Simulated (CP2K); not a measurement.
# PBE/DZVP-MOLOPT-SR-GTH (core potential) run of CH3NO (Nitrosomethane)

Aim: the vertical singlet–triplet gap of CH3NO (Nitrosomethane) at PBE/DZVP-MOLOPT-SR-GTH (core potential), from 2 runs. 

The results are computed with CP2K 2026.2.

1 further run of the same task is left out (set aside as unsound or not needed).

## Step 1: The molecule

The species is CH3NO (6 atoms), meant as a singlet with charge 0. SMILES: `CN=O`. The shape is that of a PBE0-D4/def2-TZVP optimisation.

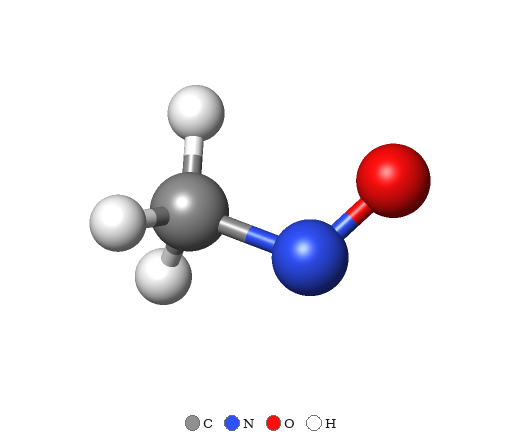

Viewed from a chosen angle; carbon grey, nitrogen blue, oxygen red, hydrogen white.

## Step 2: The energy at PBE/DZVP-MOLOPT-SR-GTH (core potential)

run.inp

```
&global
  project run
  run_type ENERGY
  print_level MEDIUM
&end global

&force_eval
  method QUICKSTEP
  &dft
    basis_set_file_name BASIS_MOLOPT
    potential_file_name GTH_POTENTIALS
    charge 0
    multiplicity 1
    &qs
      method GPW
      eps_default 1.0E-10
    &end qs
    &mgrid
      cutoff 400
      rel_cutoff 50
      ngrids 4
    &end mgrid
    &poisson
      periodic NONE
      poisson_solver MULTIPOLE
    &end poisson
    &scf
      scf_guess ATOMIC
      eps_scf 1.0E-06
      max_scf 40
      &ot ON
        minimizer DIIS
        preconditioner FULL_SINGLE_INVERSE
      &end ot
      &outer_scf
        eps_scf 1.0E-06
        max_scf 5
      &end outer_scf
    &end scf
    &xc
      &xc_functional PBE
      &end xc_functional
    &end xc
    &print
      &moments
        periodic F
        reference COM
        max_moment 1
      &end moments
      &mo_cubes
        nlumo 5
        nhomo -1
        write_cube F
      &end mo_cubes
      &hirshfeld OFF
      &end hirshfeld
    &end print
  &end dft
  &subsys
    &cell
      abc [angstrom] 9 9 9.4
      periodic NONE
    &end cell
    &coord
      C     -0.173320     0.295060    -0.257500
      N     -0.093510    -0.930080     0.547430
      O      0.960290    -1.089300     1.083500
      H     -0.434830    -0.011430    -1.274170
      H     -1.017200     0.873040     0.129410
      H      0.758570     0.862730    -0.228690
    &end coord
    &topology
      &center_coordinates
      &end center_coordinates
    &end topology
    &kind C
      basis_set DZVP-MOLOPT-SR-GTH-q4
      potential GTH-PBE-q4
    &end kind
    &kind N
      basis_set DZVP-MOLOPT-SR-GTH-q5
      potential GTH-PBE-q5
    &end kind
    &kind O
      basis_set DZVP-MOLOPT-SR-GTH-q6
      potential GTH-PBE-q6
    &end kind
    &kind H
      basis_set DZVP-MOLOPT-SR-GTH-q1
      potential GTH-PBE-q1
    &end kind
  &end subsys
&end force_eval
```

On the command line:

```
$ OMP_NUM_THREADS=1 cp2k.psmp -i run.inp > run.out 2>&1
```

What it wrote:

```text
CP2K| version string:                                       CP2K version 2026.2
[...]
 GLOBAL| Method name                                                        CP2K
[...]
 GLOBAL| Run type                                                         ENERGY
[...]
 DFT| Spin restricted Kohn-Sham (RKS) calculation                            RKS
 DFT| Multiplicity                                                             1
[...]
 DFT| Charge                                                                   0
[...]
 FUNCTIONAL| PBE:
 QS| Method:                                                                 GPW
[...]
 QS| Density cutoff [a.u.]:                                                200.0
[...]
 QS| Relative density cutoff [a.u.]:                                        25.0
[...]
                             - Atoms:                                          6
[...]
                             - Spherical basis functions:                     54
[...]
 Number of electrons:                                                         18
[...]
     1 OT DIIS     0.80E-01    0.8     0.20252345       -31.0745814630 -3.11E+01
[...]
     6 OT DIIS     0.80E-01    0.8     0.00000063       -33.3492043262 -1.76E-11
  *** SCF run converged in     6 steps ***
[...]
  Overlap energy of the core charge distribution:               0.00000089445493
  Self energy of the core charge distribution:                -83.94325572211766
  Core Hamiltonian energy:                                     24.68006649698109
  Hartree energy:                                              34.68572888399925
  Exchange-correlation energy:                                 -8.77174487948802
  Total energy:                                               -33.34920432617042
[...]
                     Mulliken Population Analysis
 #  Atom  Element  Kind  Atomic population                           Net charge
       1     C        1          4.215133                             -0.215133
       2     N        2          5.022815                             -0.022815
       3     O        3          6.045967                             -0.045967
       4     H        4          0.901788                              0.098212
       5     H        4          0.901696                              0.098304
       6     H        4          0.912600                              0.087400
 # Total charge                             18.000000                 -0.000000
[...]
  Dipole moment [Debye]
    X= -0.6517651E+00 Y=  0.1804917E+01 Z= -0.1404062E+01  Total=      2.3777964
[...]
 HOMO - LUMO gap [eV] :    1.468128
 ENERGY| Total FORCE_EVAL ( QS ) energy [hartree]            -33.349204326170423
[...]
```

Run time: 40 s. Hardware: 1 thread of Arm Neoverse V2, shared host; peak memory 0.72 GiB.

## Step 3: The triplet

molecule.xyz

```xyz
6

C     -0.173320     0.295060    -0.257500
N     -0.093510    -0.930080     0.547430
O      0.960290    -1.089300     1.083500
H     -0.434830    -0.011430    -1.274170
H     -1.017200     0.873040     0.129410
H      0.758570     0.862730    -0.228690
```

run.inp

```
&global
 project_name run
 run_type ENERGY
 print_level MEDIUM
&end global
&force_eval
 method Quickstep
 &dft
  basis_set_file_name BASIS_MOLOPT
  potential_file_name GTH_POTENTIALS
  charge 0
  multiplicity 3
  lsd T
  &qs
   method GPW
   eps_default 1.0E-10
  &end qs
  &mgrid
   cutoff 400
   rel_cutoff 50
   ngrids 4
  &end mgrid
  &poisson
   periodic NONE
   poisson_solver MULTIPOLE
  &end poisson
  &scf
   scf_guess ATOMIC
   eps_scf 1.0E-06
   max_scf 40
   &ot ON
    minimizer CG
    preconditioner FULL_ALL
   &end ot
   &outer_scf
    eps_scf 1.0E-06
    max_scf 8
   &end outer_scf
  &end scf
  &xc
   &xc_functional PBE
   &end xc_functional
  &end xc
  &print
   &moments
    periodic F
    reference COM
    max_moment 1
   &end moments
   &mo_cubes
    nlumo 5
    nhomo -1
    write_cube F
   &end mo_cubes
   &hirshfeld OFF
   &end hirshfeld
  &end print
 &end dft
 &subsys
  &cell
   abc [angstrom] 9 9 9.4
   periodic NONE
  &end cell
  &topology
   coord_file_name molecule.xyz
   coord_file_format XYZ
   &center_coordinates
   &end center_coordinates
  &end topology
  &kind C
   basis_set DZVP-MOLOPT-SR-GTH-q4
   potential GTH-PBE-q4
  &end kind
  &kind N
   basis_set DZVP-MOLOPT-SR-GTH-q5
   potential GTH-PBE-q5
  &end kind
  &kind O
   basis_set DZVP-MOLOPT-SR-GTH-q6
   potential GTH-PBE-q6
  &end kind
  &kind H
   basis_set DZVP-MOLOPT-SR-GTH-q1
   potential GTH-PBE-q1
  &end kind
 &end subsys
&end force_eval
```

On the command line:

```
$ OMP_NUM_THREADS=1 cp2k.psmp -i run.inp -o run.out
```

What it wrote:

```text
CP2K| version string:                                       CP2K version 2026.2
[...]
 GLOBAL| Method name                                                        CP2K
[...]
 GLOBAL| Run type                                                         ENERGY
[...]
 DFT| Spin unrestricted (spin-polarized) Kohn-Sham calculation               UKS
 DFT| Multiplicity                                                             3
[...]
 DFT| Charge                                                                   0
[...]
 FUNCTIONAL| PBE:
 QS| Method:                                                                 GPW
[...]
 QS| Density cutoff [a.u.]:                                                200.0
[...]
 QS| Relative density cutoff [a.u.]:                                        25.0
[...]
                             - Atoms:                                          6
[...]
                             - Spherical basis functions:                     54
[...]
 Number of electrons:                                                         10
[...]
     1 OT CG       0.15E+00    1.4     0.11880834       -31.2868981368 -3.13E+01
[...]
    37 OT CG       0.10E+00    1.5     0.00000076       -33.3190097525 -7.86E-11
  *** SCF run converged in    37 steps ***
[...]
  Overlap energy of the core charge distribution:               0.00000089445493
  Self energy of the core charge distribution:                -83.94325572211766
  Core Hamiltonian energy:                                     24.87105635637013
  Hartree energy:                                              34.56593648729676
  Exchange-correlation energy:                                 -8.81274776851509
  Total energy:                                               -33.31900975251093
[...]
                     Mulliken Population Analysis
 #  Atom  Element  Kind  Atomic population (alpha,beta) Net charge  Spin moment
       1     C        1         2.166527     2.044944    -0.211471     0.121584
       2     N        2         3.004414     2.038805    -0.043219     0.965609
       3     O        3         3.443705     2.573608    -0.017313     0.870097
       4     H        4         0.463397     0.444246     0.092357     0.019151
       5     H        4         0.463400     0.444307     0.092294     0.019093
       6     H        4         0.458557     0.454091     0.087352     0.004466
 # Total charge and spin       10.000000     8.000000    -0.000000     2.000000
[...]
  Dipole moment [Debye]
    X= -0.6404666E+00 Y=  0.1636414E+01 Z= -0.1295045E+01  Total=      2.1829312
[...]
 HOMO - LUMO gap [eV] :    4.825122
 ENERGY| Total FORCE_EVAL ( QS ) energy [hartree]            -33.319009752510929
[...]
```

Run time: 88 s. Hardware: 1 thread of Arm Neoverse V2, shared host; peak memory 0.91 GiB.

## Step 4: Summary of results

At PBE/DZVP-MOLOPT-SR-GTH (core potential):

| quantity | value |
| --- | --- |
| singlet: total energy | -33.34920 Eh |
| singlet: dipole moment | 2.38 D |
| singlet: HOMO energy | -4.82 eV |
| singlet: LUMO energy | -3.35 eV |
| singlet: HOMO–LUMO gap | 1.47 eV |
| triplet: total energy | -33.31901 Eh |
| triplet: dipole moment | 2.18 D |
| triplet: HOMO energy (highest over α and β) | -3.84 eV |
| triplet: ⟨S²⟩ | 2.005 |
| vertical energy of the triplet above the singlet | 0.822 eV |

At this shape the triplet lies 0.82 eV (79.3 kJ/mol) above the singlet.
